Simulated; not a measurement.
CH4FGeSn (charge +1)

Input file:

```
crystal:
  periodic: [false, false, false]
  atoms:
    - {symbol: C, position_ang: [-0.576243, 1.278615, -1.685230]}
    - {symbol: F, position_ang: [-0.588046, 0.495814, 0.922956]}
    - {symbol: Ge, position_ang: [-0.135423, -0.387317, -0.755892]}
    - {symbol: Sn, position_ang: [-1.154277, 2.506383, 0.139548]}
    - {symbol: H, position_ang: [0.287425, 1.721693, -2.224182]}
    - {symbol: H, position_ang: [-1.422070, 1.173150, -2.396680]}
    - {symbol: H, position_ang: [-1.152163, -1.545100, -0.777229]}
    - {symbol: H, position_ang: [1.345999, -0.743569, -0.525344]}
basis:
  gaussian:
    orbitals: def2-TZVPD
total_charge: 1
hamiltonian:
  xc: {name: PBE0}
output: {forces: true, orbitals: {seedname: orbitals}}
```

Launched as:

```sh
dft run input.yaml --threads 2 --pin off --max-ram 4350MiB --events-out events.jsonl --progress --plain --runs-dir runs
```

Geometry: BLYP-D3(BJ)/def2-SVP; core potentials replace the inner electrons of Sn.

These are results of an electronic-structure code, isolated molecule in a Gaussian basis; Kohn-Sham density functional theory, functional PBE0, not measurements.

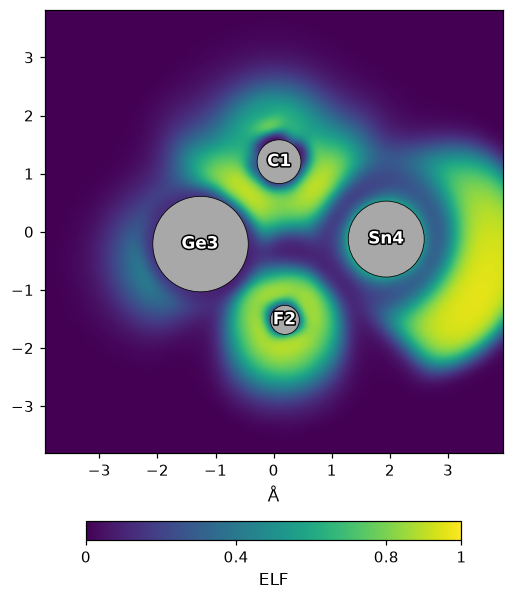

Figure 1. Electron localisation function on the plane of atoms C1, Sn4 and F2. Grey discs cover the atomic cores.

**Describe what can be read from this map.**

The plane passes through C, F, Ge and Sn nuclei. Ge–F (1.95 Å): the ELF peaks at about 0.85 in the valence shell of F, 0.5 Å from its nucleus, and is about 0.25 at the midpoint. C–Ge (1.96 Å): the ELF peaks at about 0.90 between the atoms, as expected for a shared electron pair. Sn–F (2.23 Å): the ELF is about 0.10 at the midpoint. C–Sn (2.27 Å): the ELF peaks at about 0.90 in the valence shell of C, 0.8 Å from its nucleus, and drops to about 0.20 between the two atoms. The ELF also peaks beside F2, away from the bonds: lone-pair regions.

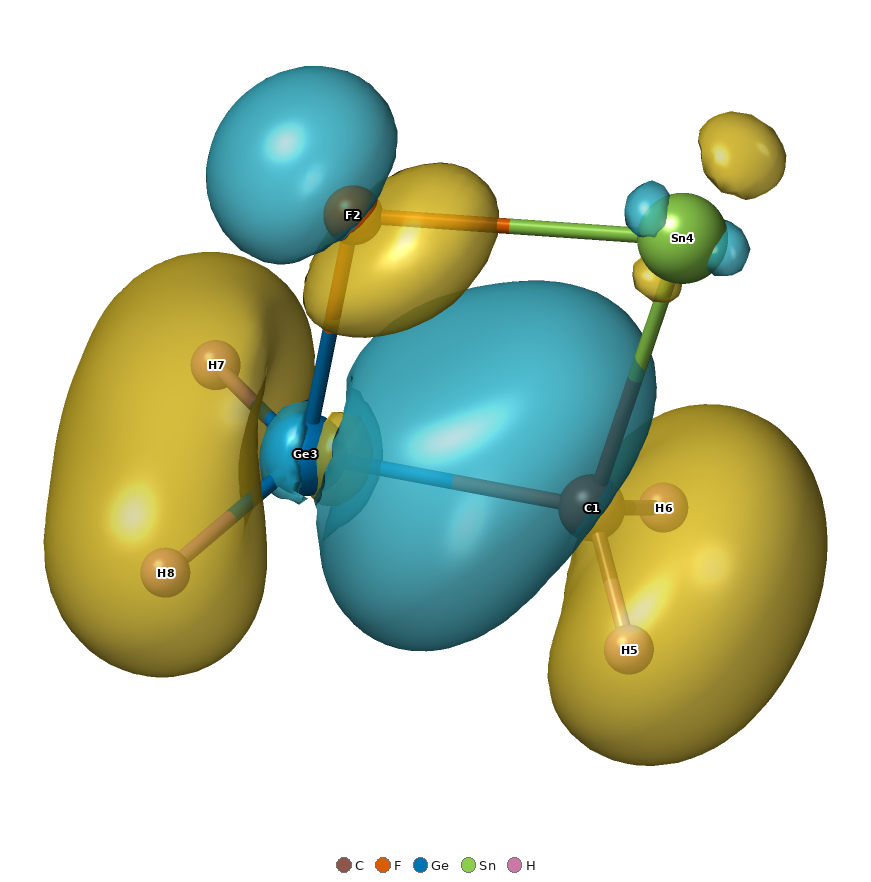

Figure 2. The HOMO−1 at ±0.08 Å⁻³ᐟ² (yellow and cyan are the two phases), seen at a tilt.

**Describe this orbital and give its energy.**

It lies mainly on C1 (about 40 %), Ge3 (about 25 %), F2 (about 10 %), H5 (about 5 %) and H6 (about 5 %). Its energy is −14.26 eV.

Run time: the run behind this (8 atoms in its input) took 5.7 s on 2 threads of Intel Xeon 6975P-C (Granite Rapids). The host was shared with other jobs. The program was a development build.
